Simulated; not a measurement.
Run report: CH7FN2Si, molecular dynamics (part 1 of 2)

The run: molecular dynamics of CH7FN2Si. Method and program: RKS B3LYP/cc-pVDZ.

It belongs to a series of runs on one base structure; here: dynamics from the highest image of the converged band. Figures and captions count atoms from 1; the log counts them from 0 in places.

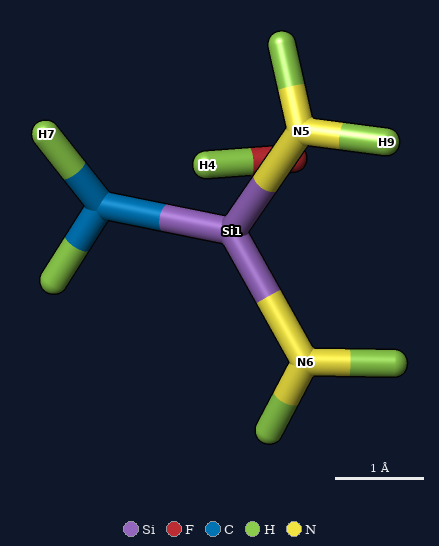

**Figure 1.** The structure as given in the input (stick view, seen at a tilt; atoms are numbered from 1 in the order of the input). Bond lengths as drawn: C–H 1.10 Å, C–Si 1.75 Å, F–H 1.02 Å, H–N 1.02 Å and N–Si 1.71 Å.

The input
```yaml
crystal:
  periodic: [false, false, false]
  atoms:
    - { symbol: Si, position_ang: [-0.252652, 0.230968, -0.142287] }
    - { symbol: F, position_ang: [1.343047, -1.305372, 0.955706] }
    - { symbol: C, position_ang: [1.059367, 0.073675, -1.28331] }
    - { symbol: H, position_ang: [1.544134, -0.893043, 0.041156] }
    - { symbol: "N", position_ang: [-0.32985, 1.444832, 1.060804] }
    - { symbol: "N", position_ang: [-1.677268, -0.723097, -0.117076] }
    - { symbol: H, position_ang: [1.683782, 0.953062, -1.477206] }
    - { symbol: H, position_ang: [0.898917, -0.566775, -2.158279] }
    - { symbol: H, position_ang: [-0.97268, 1.36227, 1.84269] }
    - { symbol: H, position_ang: [0.52664, 1.916333, 1.337114] }
    - { symbol: H, position_ang: [-2.051283, -1.051194, 0.770434] }
    - { symbol: H, position_ang: [-1.772153, -1.441758, -0.829945] }
basis:
  gaussian: { orbitals: cc-pVDZ }
hamiltonian:
  xc: b3lyp
md:
  timestep: 0.5
  n_steps: 116
  ensemble: nve
  temperature: 100.0
  initial_velocities: maxwell_boltzmann
  seed: 9553
```

Run as:
```bash
dft run input.yaml --threads 2 --pin off --max-ram 3072MiB --backend cpu --events-out ev --progress --plain --runs-dir out
```

The program's output
```
Engine: dft, x86_64-unknown-linux-gnu
Functional definition: B3LYP
  parameter a0 = 0.2
  parameter ax = 0.72
  parameter ac = 0.81
  exchange = (1 - a0 - ax)*slater_x + ax*b88_x + a0*exact_x
  correlation = (1 - ac)*vwn_rpa_c + ac*lyp_c
1177 factors; integrals over basis functions are off by at most 3.1e-4 eV
mean field evaluation 1: about -14710.9088 eV, gradient 8.7e1 eV
mean field evaluation 2: about -14699.1703 eV, gradient 1.1e2 eV
mean field evaluation 4: about -14726.4530 eV, gradient 4.1e0 eV
mean field evaluation 8: about -14726.5099 eV, gradient 4.2e-2 eV
mean field evaluation 16: about -14726.5099 eV, gradient 1.6e-5 eV
mean field -14726.50994137 eV, -541.1892583585 hartree, gradient 1.6e-5 eV, S^2 0.000000; 0 other end points of the search recorded, 0 dependent functions left out
the calculation of the forces begins
reference -14726.51019002 eV, -541.1892674961 hartree; 25, 25 occupied and 84, 84 virtual orbitals, 1177 factors
md step     0: t =     0.00 fs  T =   100.0 K  F+E_penalty+E_count = -14726.50994137 eV  E_kin = 0.129260 eV  conserved = -14726.38068137 eV  (26 SCF iters)
these checks for a lower state are left out or cut short: starts, cluster_reference, orbital_swaps, neighbouring_geometries, increment
1177 factors; integrals over basis functions are off by at most 3.1e-4 eV
mean field -14726.50587729 eV, -541.1891090063 hartree, gradient 1.2e-5 eV, S^2 0.000000; 0 other end points of the search recorded, 0 dependent functions left out
the calculation of the forces begins
reference -14726.50612626 eV, -541.1891181555 hartree; 25, 25 occupied and 84, 84 virtual orbitals, 1177 factors
md step     1: t =     0.50 fs  T =    96.9 K  F+E_penalty+E_count = -14726.50587729 eV  E_kin = 0.125312 eV  conserved = -14726.38056561 eV  (30 SCF iters)
[... from here on the SCF iterations and repeated set-up lines of each step are left out, up to the last step ...]
md step     2: t =     1.00 fs  T =    88.8 K  F+E_penalty+E_count = -14726.49511717 eV  E_kin = 0.114804 eV  conserved = -14726.38031307 eV  (30 SCF iters)
md step     3: t =     1.50 fs  T =    78.5 K  F+E_penalty+E_count = -14726.48154152 eV  E_kin = 0.101515 eV  conserved = -14726.38002691 eV  (30 SCF iters)
md step     4: t =     2.00 fs  T =    69.5 K  F+E_penalty+E_count = -14726.46960496 eV  E_kin = 0.089797 eV  conserved = -14726.37980773 eV  (24 SCF iters)
md step     5: t =     2.50 fs  T =    64.2 K  F+E_penalty+E_count = -14726.46274492 eV  E_kin = 0.083022 eV  conserved = -14726.37972336 eV  (23 SCF iters)
md step     6: t =     3.00 fs  T =    63.8 K  F+E_penalty+E_count = -14726.46229683 eV  E_kin = 0.082504 eV  conserved = -14726.37979304 eV  (23 SCF iters)
md step     7: t =     3.50 fs  T =    67.5 K  F+E_penalty+E_count = -14726.46717489 eV  E_kin = 0.087188 eV  conserved = -14726.37998730 eV  (25 SCF iters)
md step     8: t =     4.00 fs  T =    72.8 K  F+E_penalty+E_count = -14726.47433837 eV  E_kin = 0.094101 eV  conserved = -14726.38023780 eV  (24 SCF iters)
md step     9: t =     4.50 fs  T =    76.9 K  F+E_penalty+E_count = -14726.47988119 eV  E_kin = 0.099425 eV  conserved = -14726.38045607 eV  (30 SCF iters)
md step    10: t =     5.00 fs  T =    77.3 K  F+E_penalty+E_count = -14726.48043706 eV  E_kin = 0.099878 eV  conserved = -14726.38055918 eV  (30 SCF iters)
md step    11: t =     5.50 fs  T =    72.7 K  F+E_penalty+E_count = -14726.47447962 eV  E_kin = 0.093980 eV  conserved = -14726.38049964 eV  (30 SCF iters)
md step    12: t =     6.00 fs  T =    64.0 K  F+E_penalty+E_count = -14726.46303776 eV  E_kin = 0.082746 eV  conserved = -14726.38029162 eV  (30 SCF iters)
md step    13: t =     6.50 fs  T =    53.7 K  F+E_penalty+E_count = -14726.44943568 eV  E_kin = 0.069419 eV  conserved = -14726.38001632 eV  (24 SCF iters)
md step    14: t =     7.00 fs  T =    45.0 K  F+E_penalty+E_count = -14726.43800596 eV  E_kin = 0.058213 eV  conserved = -14726.37979278 eV  (23 SCF iters)
md step    15: t =     7.50 fs  T =    40.6 K  F+E_penalty+E_count = -14726.43224364 eV  E_kin = 0.052522 eV  conserved = -14726.37972164 eV  (23 SCF iters)
md step    16: t =     8.00 fs  T =    41.3 K  F+E_penalty+E_count = -14726.43326373 eV  E_kin = 0.053432 eV  conserved = -14726.37983202 eV  (23 SCF iters)
md step    17: t =     8.50 fs  T =    45.9 K  F+E_penalty+E_count = -14726.43936038 eV  E_kin = 0.059294 eV  conserved = -14726.38006590 eV  (23 SCF iters)
md step    18: t =     9.00 fs  T =    51.5 K  F+E_penalty+E_count = -14726.44689822 eV  E_kin = 0.066588 eV  conserved = -14726.38031041 eV  (23 SCF iters)
md step    19: t =     9.50 fs  T =    55.4 K  F+E_penalty+E_count = -14726.45204461 eV  E_kin = 0.071587 eV  conserved = -14726.38045740 eV  (28 SCF iters)
md step    20: t =    10.00 fs  T =    55.7 K  F+E_penalty+E_count = -14726.45244077 eV  E_kin = 0.071986 eV  conserved = -14726.38045439 eV  (30 SCF iters)
md step    21: t =    10.50 fs  T =    52.4 K  F+E_penalty+E_count = -14726.44803473 eV  E_kin = 0.067715 eV  conserved = -14726.38032021 eV  (24 SCF iters)
md step    22: t =    11.00 fs  T =    47.0 K  F+E_penalty+E_count = -14726.44081742 eV  E_kin = 0.060692 eV  conserved = -14726.38012549 eV  (24 SCF iters)
md step    23: t =    11.50 fs  T =    41.6 K  F+E_penalty+E_count = -14726.43374945 eV  E_kin = 0.053795 eV  conserved = -14726.37995437 eV  (24 SCF iters)
md step    24: t =    12.00 fs  T =    38.4 K  F+E_penalty+E_count = -14726.42946058 eV  E_kin = 0.049592 eV  conserved = -14726.37986884 eV  (25 SCF iters)
md step    25: t =    12.50 fs  T =    38.2 K  F+E_penalty+E_count = -14726.42927423 eV  E_kin = 0.049384 eV  conserved = -14726.37988994 eV  (23 SCF iters)
md step    26: t =    13.00 fs  T =    40.9 K  F+E_penalty+E_count = -14726.43286745 eV  E_kin = 0.052871 eV  conserved = -14726.37999636 eV  (24 SCF iters)
md step    27: t =    13.50 fs  T =    45.2 K  F+E_penalty+E_count = -14726.43859524 eV  E_kin = 0.058458 eV  conserved = -14726.38013715 eV  (24 SCF iters)
md step    28: t =    14.00 fs  T =    49.5 K  F+E_penalty+E_count = -14726.44428461 eV  E_kin = 0.064032 eV  conserved = -14726.38025267 eV  (23 SCF iters)
md step    29: t =    14.50 fs  T =    52.5 K  F+E_penalty+E_count = -14726.44816717 eV  E_kin = 0.067869 eV  conserved = -14726.38029815 eV  (25 SCF iters)
md step    30: t =    15.00 fs  T =    53.6 K  F+E_penalty+E_count = -14726.44956943 eV  E_kin = 0.069305 eV  conserved = -14726.38026469 eV  (24 SCF iters)
md step    31: t =    15.50 fs  T =    53.3 K  F+E_penalty+E_count = -14726.44904434 eV  E_kin = 0.068860 eV  conserved = -14726.38018419 eV  (25 SCF iters)
md step    32: t =    16.00 fs  T =    52.4 K  F+E_penalty+E_count = -14726.44787685 eV  E_kin = 0.067766 eV  conserved = -14726.38011076 eV  (24 SCF iters)
md step    33: t =    16.50 fs  T =    52.0 K  F+E_penalty+E_count = -14726.44725848 eV  E_kin = 0.067174 eV  conserved = -14726.38008486 eV  (24 SCF iters)
md step    34: t =    17.00 fs  T =    52.3 K  F+E_penalty+E_count = -14726.44766318 eV  E_kin = 0.067555 eV  conserved = -14726.38010805 eV  (25 SCF iters)
md step    35: t =    17.50 fs  T =    53.1 K  F+E_penalty+E_count = -14726.44879917 eV  E_kin = 0.068649 eV  conserved = -14726.38014978 eV  (25 SCF iters)
md step    36: t =    18.00 fs  T =    54.1 K  F+E_penalty+E_count = -14726.45004446 eV  E_kin = 0.069866 eV  conserved = -14726.38017826 eV  (23 SCF iters)
md step    37: t =    18.50 fs  T =    54.7 K  F+E_penalty+E_count = -14726.45092722 eV  E_kin = 0.070744 eV  conserved = -14726.38018358 eV  (23 SCF iters)
md step    38: t =    19.00 fs  T =    55.0 K  F+E_penalty+E_count = -14726.45130846 eV  E_kin = 0.071134 eV  conserved = -14726.38017418 eV  (24 SCF iters)
md step    39: t =    19.50 fs  T =    55.0 K  F+E_penalty+E_count = -14726.45128560 eV  E_kin = 0.071125 eV  conserved = -14726.38016077 eV  (23 SCF iters)
md step    40: t =    20.00 fs  T =    54.8 K  F+E_penalty+E_count = -14726.45103329 eV  E_kin = 0.070884 eV  conserved = -14726.38014883 eV  (23 SCF iters)
md step    41: t =    20.50 fs  T =    54.6 K  F+E_penalty+E_count = -14726.45070340 eV  E_kin = 0.070561 eV  conserved = -14726.38014202 eV  (23 SCF iters)
md step    42: t =    21.00 fs  T =    54.3 K  F+E_penalty+E_count = -14726.45035132 eV  E_kin = 0.070205 eV  conserved = -14726.38014667 eV  (24 SCF iters)
md step    43: t =    21.50 fs  T =    53.9 K  F+E_penalty+E_count = -14726.44983997 eV  E_kin = 0.069672 eV  conserved = -14726.38016791 eV  (27 SCF iters)
md step    44: t =    22.00 fs  T =    53.1 K  F+E_penalty+E_count = -14726.44877526 eV  E_kin = 0.068573 eV  conserved = -14726.38020269 eV  (23 SCF iters)
md step    45: t =    22.50 fs  T =    51.3 K  F+E_penalty+E_count = -14726.44658014 eV  E_kin = 0.066346 eV  conserved = -14726.38023413 eV  (24 SCF iters)
md step    46: t =    23.00 fs  T =    48.4 K  F+E_penalty+E_count = -14726.44277006 eV  E_kin = 0.062534 eV  conserved = -14726.38023625 eV  (24 SCF iters)
md step    47: t =    23.50 fs  T =    44.2 K  F+E_penalty+E_count = -14726.43735615 eV  E_kin = 0.057169 eV  conserved = -14726.38018711 eV  (25 SCF iters)
md step    48: t =    24.00 fs  T =    39.5 K  F+E_penalty+E_count = -14726.43116427 eV  E_kin = 0.051077 eV  conserved = -14726.38008721 eV  (25 SCF iters)
md step    49: t =    24.50 fs  T =    35.4 K  F+E_penalty+E_count = -14726.42579064 eV  E_kin = 0.045818 eV  conserved = -14726.37997245 eV  (24 SCF iters)
md step    50: t =    25.00 fs  T =    33.4 K  F+E_penalty+E_count = -14726.42302366 eV  E_kin = 0.043118 eV  conserved = -14726.37990551 eV  (24 SCF iters)
md step    51: t =    25.50 fs  T =    34.0 K  F+E_penalty+E_count = -14726.42388393 eV  E_kin = 0.043942 eV  conserved = -14726.37994146 eV  (24 SCF iters)
md step    52: t =    26.00 fs  T =    36.9 K  F+E_penalty+E_count = -14726.42780544 eV  E_kin = 0.047719 eV  conserved = -14726.38008611 eV  (23 SCF iters)
md step    53: t =    26.50 fs  T =    40.5 K  F+E_penalty+E_count = -14726.43257472 eV  E_kin = 0.052296 eV  conserved = -14726.38027892 eV  (24 SCF iters)
md step    54: t =    27.00 fs  T =    42.4 K  F+E_penalty+E_count = -14726.43526598 eV  E_kin = 0.054846 eV  conserved = -14726.38042019 eV  (24 SCF iters)
md step    55: t =    27.50 fs  T =    41.3 K  F+E_penalty+E_count = -14726.43375375 eV  E_kin = 0.053325 eV  conserved = -14726.38042865 eV  (30 SCF iters)
md step    56: t =    28.00 fs  T =    36.9 K  F+E_penalty+E_count = -14726.42793914 eV  E_kin = 0.047648 eV  conserved = -14726.38029155 eV  (24 SCF iters)
md step    57: t =    28.50 fs  T =    30.8 K  F+E_penalty+E_count = -14726.41994135 eV  E_kin = 0.039868 eV  conserved = -14726.38007373 eV  (23 SCF iters)
md step    58: t =    29.00 fs  T =    25.7 K  F+E_penalty+E_count = -14726.41311497 eV  E_kin = 0.033235 eV  conserved = -14726.37988045 eV  (24 SCF iters)
md step    59: t =    29.50 fs  T =    23.7 K  F+E_penalty+E_count = -14726.41044795 eV  E_kin = 0.030649 eV  conserved = -14726.37979877 eV  (24 SCF iters)
md step    60: t =    30.00 fs  T =    25.8 K  F+E_penalty+E_count = -14726.41321855 eV  E_kin = 0.033363 eV  conserved = -14726.37985586 eV  (24 SCF iters)
md step    61: t =    30.50 fs  T =    31.4 K  F+E_penalty+E_count = -14726.42055005 eV  E_kin = 0.040534 eV  conserved = -14726.38001641 eV  (23 SCF iters)
md step    62: t =    31.00 fs  T =    38.5 K  F+E_penalty+E_count = -14726.42992433 eV  E_kin = 0.049713 eV  conserved = -14726.38021167 eV  (23 SCF iters)
md step    63: t =    31.50 fs  T =    44.8 K  F+E_penalty+E_count = -14726.43824153 eV  E_kin = 0.057869 eV  conserved = -14726.38037255 eV  (24 SCF iters)
md step    64: t =    32.00 fs  T =    48.3 K  F+E_penalty+E_count = -14726.44292013 eV  E_kin = 0.062471 eV  conserved = -14726.38044918 eV  (23 SCF iters)
md step    65: t =    32.50 fs  T =    48.2 K  F+E_penalty+E_count = -14726.44271566 eV  E_kin = 0.062299 eV  conserved = -14726.38041670 eV  (30 SCF iters)
md step    66: t =    33.00 fs  T =    44.8 K  F+E_penalty+E_count = -14726.43813018 eV  E_kin = 0.057851 eV  conserved = -14726.38027913 eV  (28 SCF iters)
md step    67: t =    33.50 fs  T =    39.7 K  F+E_penalty+E_count = -14726.43133611 eV  E_kin = 0.051261 eV  conserved = -14726.38007523 eV  (24 SCF iters)
md step    68: t =    34.00 fs  T =    35.3 K  F+E_penalty+E_count = -14726.42553728 eV  E_kin = 0.045660 eV  conserved = -14726.37987722 eV  (24 SCF iters)
md step    69: t =    34.50 fs  T =    34.1 K  F+E_penalty+E_count = -14726.42381932 eV  E_kin = 0.044050 eV  conserved = -14726.37976937 eV  (23 SCF iters)
md step    70: t =    35.00 fs  T =    37.2 K  F+E_penalty+E_count = -14726.42784268 eV  E_kin = 0.048034 eV  conserved = -14726.37980821 eV  (24 SCF iters)
md step    71: t =    35.50 fs  T =    44.1 K  F+E_penalty+E_count = -14726.43698613 eV  E_kin = 0.056999 eV  conserved = -14726.37998760 eV  (23 SCF iters)
md step    72: t =    36.00 fs  T =    52.8 K  F+E_penalty+E_count = -14726.44845844 eV  E_kin = 0.068223 eV  conserved = -14726.38023558 eV  (24 SCF iters)
md step    73: t =    36.50 fs  T =    60.3 K  F+E_penalty+E_count = -14726.45841670 eV  E_kin = 0.077969 eV  conserved = -14726.38044775 eV  (30 SCF iters)
md step    74: t =    37.00 fs  T =    64.2 K  F+E_penalty+E_count = -14726.46358288 eV  E_kin = 0.083047 eV  conserved = -14726.38053609 eV  (30 SCF iters)
md step    75: t =    37.50 fs  T =    63.5 K  F+E_penalty+E_count = -14726.46260974 eV  E_kin = 0.082143 eV  conserved = -14726.38046643 eV  (30 SCF iters)
md step    76: t =    38.00 fs  T =    59.1 K  F+E_penalty+E_count = -14726.45661302 eV  E_kin = 0.076343 eV  conserved = -14726.38026968 eV  (30 SCF iters)
md step    77: t =    38.50 fs  T =    53.1 K  F+E_penalty+E_count = -14726.44868578 eV  E_kin = 0.068658 eV  conserved = -14726.38002738 eV  (24 SCF iters)
md step    78: t =    39.00 fs  T =    48.6 K  F+E_penalty+E_count = -14726.44262026 eV  E_kin = 0.062781 eV  conserved = -14726.37983933 eV  (24 SCF iters)
md step    79: t =    39.50 fs  T =    47.6 K  F+E_penalty+E_count = -14726.44135422 eV  E_kin = 0.061572 eV  conserved = -14726.37978241 eV  (23 SCF iters)
md step    80: t =    40.00 fs  T =    51.0 K  F+E_penalty+E_count = -14726.44577505 eV  E_kin = 0.065896 eV  conserved = -14726.37987908 eV  (23 SCF iters)
md step    81: t =    40.50 fs  T =    57.5 K  F+E_penalty+E_count = -14726.45437902 eV  E_kin = 0.074293 eV  conserved = -14726.38008630 eV  (23 SCF iters)
md step    82: t =    41.00 fs  T =    64.7 K  F+E_penalty+E_count = -14726.46393444 eV  E_kin = 0.083618 eV  conserved = -14726.38031643 eV  (25 SCF iters)
md step    83: t =    41.50 fs  T =    69.9 K  F+E_penalty+E_count = -14726.47084346 eV  E_kin = 0.090368 eV  conserved = -14726.38047505 eV  (30 SCF iters)
md step    84: t =    42.00 fs  T =    71.3 K  F+E_penalty+E_count = -14726.47261067 eV  E_kin = 0.092110 eV  conserved = -14726.38050054 eV  (31 SCF iters)
md step    85: t =    42.50 fs  T =    68.4 K  F+E_penalty+E_count = -14726.46880704 eV  E_kin = 0.088419 eV  conserved = -14726.38038791 eV  (31 SCF iters)
md step    86: t =    43.00 fs  T =    62.6 K  F+E_penalty+E_count = -14726.46115089 eV  E_kin = 0.080961 eV  conserved = -14726.38019032 eV  (25 SCF iters)
md step    87: t =    43.50 fs  T =    56.2 K  F+E_penalty+E_count = -14726.45268667 eV  E_kin = 0.072691 eV  conserved = -14726.37999541 eV  (25 SCF iters)
md step    88: t =    44.00 fs  T =    51.5 K  F+E_penalty+E_count = -14726.44642979 eV  E_kin = 0.066545 eV  conserved = -14726.37988466 eV  (27 SCF iters)
md step    89: t =    44.50 fs  T =    49.7 K  F+E_penalty+E_count = -14726.44410884 eV  E_kin = 0.064214 eV  conserved = -14726.37989441 eV  (23 SCF iters)
md step    90: t =    45.00 fs  T =    50.7 K  F+E_penalty+E_count = -14726.44559845 eV  E_kin = 0.065597 eV  conserved = -14726.38000154 eV  (23 SCF iters)
md step    91: t =    45.50 fs  T =    53.5 K  F+E_penalty+E_count = -14726.44925591 eV  E_kin = 0.069112 eV  conserved = -14726.38014364 eV  (25 SCF iters)
md step    92: t =    46.00 fs  T =    56.2 K  F+E_penalty+E_count = -14726.45287130 eV  E_kin = 0.072615 eV  conserved = -14726.38025617 eV  (23 SCF iters)
md step    93: t =    46.50 fs  T =    57.5 K  F+E_penalty+E_count = -14726.45466906 eV  E_kin = 0.074366 eV  conserved = -14726.38030296 eV  (25 SCF iters)
md step    94: t =    47.00 fs  T =    56.9 K  F+E_penalty+E_count = -14726.45389210 eV  E_kin = 0.073609 eV  conserved = -14726.38028358 eV  (24 SCF iters)
md step    95: t =    47.50 fs  T =    54.6 K  F+E_penalty+E_count = -14726.45083724 eV  E_kin = 0.070617 eV  conserved = -14726.38022044 eV  (24 SCF iters)
md step    96: t =    48.00 fs  T =    51.4 K  F+E_penalty+E_count = -14726.44652199 eV  E_kin = 0.066382 eV  conserved = -14726.38014004 eV  (24 SCF iters)
md step    97: t =    48.50 fs  T =    48.1 K  F+E_penalty+E_count = -14726.44225977 eV  E_kin = 0.062196 eV  conserved = -14726.38006354 eV  (24 SCF iters)
md step    98: t =    49.00 fs  T =    45.9 K  F+E_penalty+E_count = -14726.43929793 eV  E_kin = 0.059289 eV  conserved = -14726.38000925 eV  (25 SCF iters)
md step    99: t =    49.50 fs  T =    45.3 K  F+E_penalty+E_count = -14726.43850505 eV  E_kin = 0.058509 eV  conserved = -14726.37999621 eV  (24 SCF iters)
```

Time and hardware: the B3LYP/cc-pVDZ dynamics run behind this (12 atoms in its input) took 3.8 min (wall time) on 2 threads of Intel Xeon Platinum 8488C (Sapphire Rapids), with a peak memory of 0.26 GiB. The host was shared with other jobs. The program was a development build.
